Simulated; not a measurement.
# Formation energy of H_i in BN

An H interstitial, placed behind an N atom, on its antibonding side (H_i) in BN (F4̄3m), in a supercell of 128 atoms, by r²SCAN. Formation energies are given with chemical potentials of the pure elements. The solid line is the lowest formation energy, dotted lines continue each charge state, and the slope is the charge.

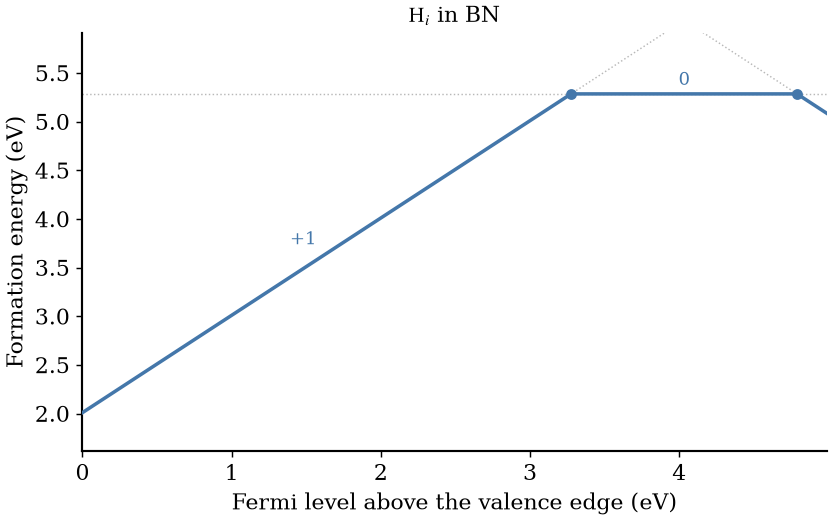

As the Fermi level rises through the gap, the lowest state goes +1 → 0 → −1. The transition levels are ε(+1/0) = 3.28 eV and ε(0/−1) = 4.79 eV, counted from the valence edge. ε(0/−1) lies so close to a band edge that a cell of 128 atoms can't tell it from a shallow level.

| charge state | formation energy at the valence edge (eV) | at the conduction edge (eV) |
| --- | --- | --- |
| +1 | 2.01 | 7.00 |
| 0 | 5.29 | 5.29 |
| −1 | 10.08 | 5.09 |

Charge states from +1 to −1 were run. Only this site was run; in some charge states another one may be lower. Charged states carry corrections for the periodic images and the potential's zero, of up to 0.35 eV. The gap is 4.99 eV in r²SCAN, as a rule still less than the measured one. H is taken from the pure element. If one of its compounds is more stable under these conditions, the defect costs more, by the same amount in every charge state.

Values given without a source come from calculations.

Measured cost of this study's runs, whether or not they are used above, all on 8 threads of Arm Neoverse V2, shared host:

| run | level | formula | atoms | charge | k-mesh | cutoff | runs | wall time |
| --- | --- | --- | --- | --- | --- | --- | --- | --- |
| relaxation of atoms | r2SCAN | B64HN64 | 129 | -1 | 1×1×1 | 500 eV | 1 | 5.7 min |
| relaxation of atoms | r2SCAN, spin-polarised | B64HN64 | 129 | 0 | 1×1×1 | 500 eV | 1 | 7 min |
| relaxation of atoms | r2SCAN | B64HN64 | 129 | +1 | 1×1×1 | 500 eV | 1 | 3.7 min |
| relaxation of atoms | r2SCAN | BN | 128 | 0 | 1×1×1 | 500 eV | 1 | 44 s |
| SCF and bands | r2SCAN | BN | 2 | 0 | 13×13×13 | 500 eV | 2 | 1.7 to 1.9 s each |
| SCF, from a saved state | r2SCAN | B64HN64 | 129 | -1 | 2×2×2 | 500 eV | 1 | 100 s |
| SCF, from a saved state | r2SCAN, spin-polarised | B64HN64 | 129 | 0 | 2×2×2 | 500 eV | 2 | 4 min each |
| SCF and fields at the nuclei, from a saved state | r2SCAN, spin-polarised | B64HN64 | 129 | 0 | 2×2×2 | 500 eV | 1 | 4.3 min |
| SCF, from a saved state | r2SCAN | B64HN64 | 129 | +1 | 2×2×2 | 500 eV | 1 | 1.8 min |
| SCF | r2SCAN | BN | 128 | 0 | 2×2×2 | 500 eV | 1 | 50 s |
| place-levels (post-processing) | r2SCAN | B64HN64 | 129 | 0 | – | – | 1 | 0.64 s |

Each time is that of one step. Some steps read the files of earlier runs, which need not all be listed here.
